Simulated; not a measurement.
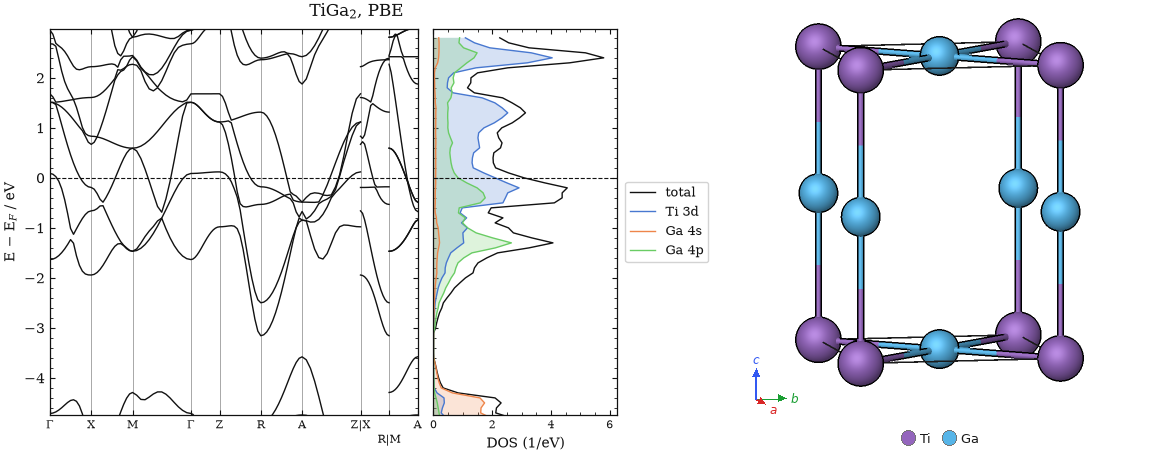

Band structure and density of states, beside the structure. Energies are counted from the Fermi level. The partial curves are projected on Löwdin-orthogonalised atomic shells.

System: TiGa₂, space group P4/mmm (No. 123), 3 atoms in the cell.

Method: DFT PBE, scalar-relativistic, plane waves, PAW, no spin polarisation, 12×12×10 k mesh, 420 eV cutoff, Gaussian smearing of 0.1 eV.

### Metal, semiconductor or insulator?

A metal: 4 bands cross the Fermi level along this path.

### Which states dominate at the Fermi level?

By projected weight, the states within 0.3 eV of the Fermi level are Ti 3d (65 %) and Ga 4p (30 %).

### Which levels at R lie nearest to the Fermi level?

At R the nearest levels lie 0.18 eV below and 1.31 eV above the Fermi level.

### What is the density of states at the Fermi level?

The density of states at the Fermi level isn't well fixed here: it changes fast, and within 0.3 eV it runs from 2 to 4.6 per eV and cell.

The structure is an invented one, so it need not be a known or stable phase.

Timing: the PBE single point behind this (3 atoms in its input) took 36 s (wall time) on one thread of Intel Xeon 6975P-C (Granite Rapids), with a peak memory of 0.63 GiB. The host was shared, so the time is rough. The program was a development build.
